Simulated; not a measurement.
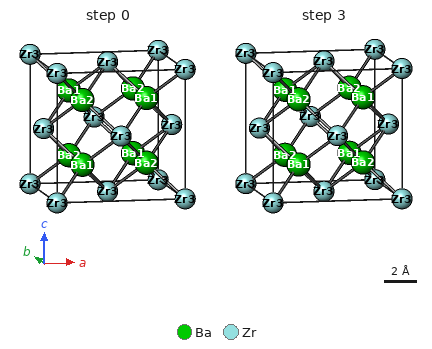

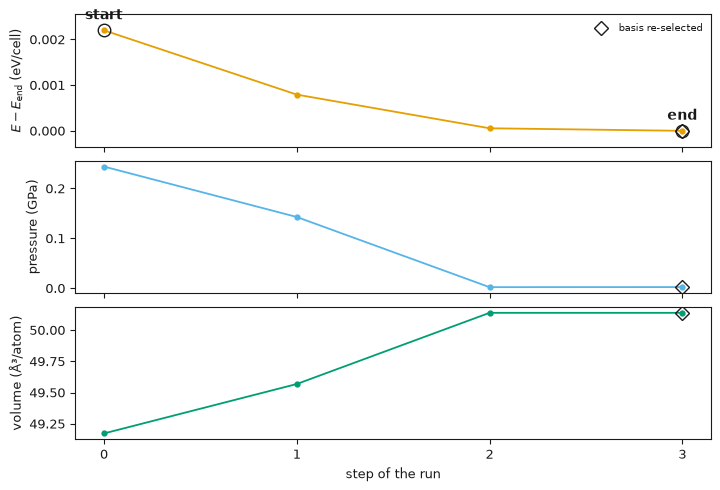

First and last geometry of a relaxation of a crystal of Ba₂Zr (built on the fluorite_225 type), with the history of the run. A ball-and-stick model of the conventional cell (4 times the calculation's cell), seen slightly off an axis. Lengths and directions refer to the drawn axes.

Case: fluorite type (Fm-3m, No. 225).

Theory: DFT PBE, scalar-relativistic, plane waves, PAW. Settings: plane-wave cutoff 420 eV; k-point mesh 10 × 10 × 10; occupations gaussian; smearing width 0.1 eV; no spin polarisation; cell and atoms relaxed; force threshold 0.01 eV/Å; at most 80 steps.

Q: What do the curves and the structures tell?

A: It converged. No atom moves by more than 0.005 Å relative to the cell. The volume changes by +2.0 %, with a = b = c 8.388 → 8.442 Å (+0.7 %). Some distances before and after: Ba1–Zr3 3.632 → 3.656 Å. The space group stays Fm-3m (No. 225). Over 2 accepted moves (3 points after the start) the energy falls by 2.2 meV per cell of the calculation. All forces vanish by symmetry, so only the cell relaxes. Pressure: 0.24 GPa at the start and 0.00 GPa at the end. The SCF was repeated once at an unchanged geometry on a basis and grid sized afresh for the cell, which shifted the energy by 0.1 meV per cell of the calculation at most. The run took 37 s on 1 thread of Arm Neoverse V1, on a shared host, peak memory 0.47 GiB.
